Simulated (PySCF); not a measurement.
# H₂: geometry relaxation

System: H₂.
Method: RKS PBE0-D4/def2-TZVP, density fitting (PySCF 2.14.0).

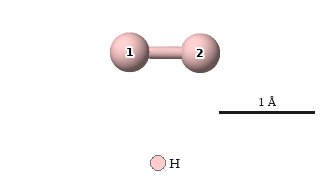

The starting structure (ball-and-stick view, seen on its broad side; atoms are numbered from 1 in the order of the input). Bond lengths as drawn: H–H 0.75 Å.

**The input**
```python
import json, numpy as np
from pyscf import gto, scf, dft, mp, cc
EV, BOHR = 27.211386245988, 0.529177210903
mol = gto.M(atom="""
H 0.042919 1.878731 2.466358
H -0.158597 1.323275 2.008020
""", basis="def2-tzvp", charge=0, spin=0, max_memory=8670, verbose=0)
def mean_field(mol, dm=None):
    mf = dft.RKS(mol, xc="pbe0").density_fit()
    mf.conv_tol = 1e-9; mf.grids.level = 4
    mf.kernel(dm0=dm)
    if not mf.converged: mf = mf.newton().run(mf.mo_coeff, mf.mo_occ)
    assert mf.converged
    return mf
def d4(mol):
    from pyscf.dispersion.dftd4 import DFTD4Dispersion
    real = gto.M(atom=[(mol.atom_pure_symbol(i), mol.atom_coord(i)) for i in range(2)], unit='B', charge=mol.charge, spin=None, basis='def2-svp', verbose=0)
    r = DFTD4Dispersion(real, xc="pbe0", atm=True).get_dispersion(grad=True); return r["energy"], r["gradient"]
def energy_and_gradient(mol, dm=None):
    mf = mean_field(mol, dm); e, g = d4(mol)
    return mf, (mf.e_tot + e) * EV, (mf.nuc_grad_method().kernel()[:2] + g) * EV / BOHR
out = {}
# rational-function steps on a BFGS-updated Hessian; the first Hessian (eV/A^2) comes from GFN2-xTB
H = np.load("h0.npy"); x = mol.atom_coords(unit="A").ravel(); dm = old = None; trust = 0.2; steps = []
for it in range(90):
    mol.set_geom_(x.reshape(-1, 3), unit="A"); mf, e, g = energy_and_gradient(mol, dm); g = g.ravel(); dm = mf.make_rdm1()
    print(f"relax step {it + 1}: E = {e:.6f} eV, largest force component {abs(g).max():.4f} eV/A", flush=True); steps.append([e, x.reshape(-1, 3).tolist(), (-g).reshape(-1, 3).tolist()])
    if abs(g).max() < 0.008: out['converged'] = True; break
    if old is not None:
        s, z = x - old[0], g - old[1]
        if s @ z > 1e-8: H = H + np.outer(z, z) / (s @ z) - np.outer(H @ s, H @ s) / (s @ H @ s)
        trust = max(0.03, trust / 2) if e > old[2] + 1e-4 else min(0.35, trust * 1.3)
    w, V = np.linalg.eigh(H); w = np.maximum(abs(w), 0.08); f = V.T @ g; M = np.diag(np.append(w, 0.0)); M[-1, :-1] = M[:-1, -1] = f
    dx = V @ (-f / (w - np.linalg.eigvalsh(M)[0])); big = np.linalg.norm(dx.reshape(-1, 3), axis=1).max(); dx *= min(1, trust / big)
    old = (x, g, e); x = x + dx
out.update(energy=e, forces=steps[-1][2], positions=steps[-1][1], steps=steps)
out['s2'] = mf.spin_square()[0]; out['nelec'] = mol.nelec
print(f"Total energy {out['energy']:.6f} eV, <S^2> {out['s2']:.4f}")
json.dump(out, open("out.json", "w"), default=float)
```

Run on 4 threads of Arm Neoverse V1, 23 GiB of memory available, shared host.

Launch command:
```bash
OMP_NUM_THREADS=4 python run.py
```

**Output**
```
relax step 1: E = -31.790743 eV, largest force component 0.0472 eV/A
relax step 2: E = -31.790799 eV, largest force component 0.0061 eV/A
Total energy -31.790799 eV, <S^2> 0.0000
```

**Trajectory as extended XYZ (Å, eV, eV/Å), 2 frames, from step=1 to step=2**
```
2
Properties=species:S:1:pos:R:3:forces:R:3 step=1 energy=-31.79074
H     0.0429    1.8787    2.4664   -0.0171  -0.0472  -0.0390
H    -0.1586    1.3233    2.0080    0.0171   0.0472   0.0390
2
Properties=species:S:1:pos:R:3:forces:R:3 step=2 energy=-31.79080
H     0.0426    1.8780    2.4657    0.0022   0.0061   0.0051
H    -0.1583    1.3240    2.0086   -0.0022  -0.0061  -0.0051
```

**Key numbers**

```json
{"quantity": "outcome", "value": "converged"}
{"quantity": "total energy", "value": "−31.7908 eV"}
{"quantity": "largest force (length of the vector) at the end", "value": "0.008 eV/Å"}
{"quantity": "wall time", "value": "1 s (CPU time 1.3 s)"}
{"quantity": "peak memory", "value": "0.17 GiB"}
```
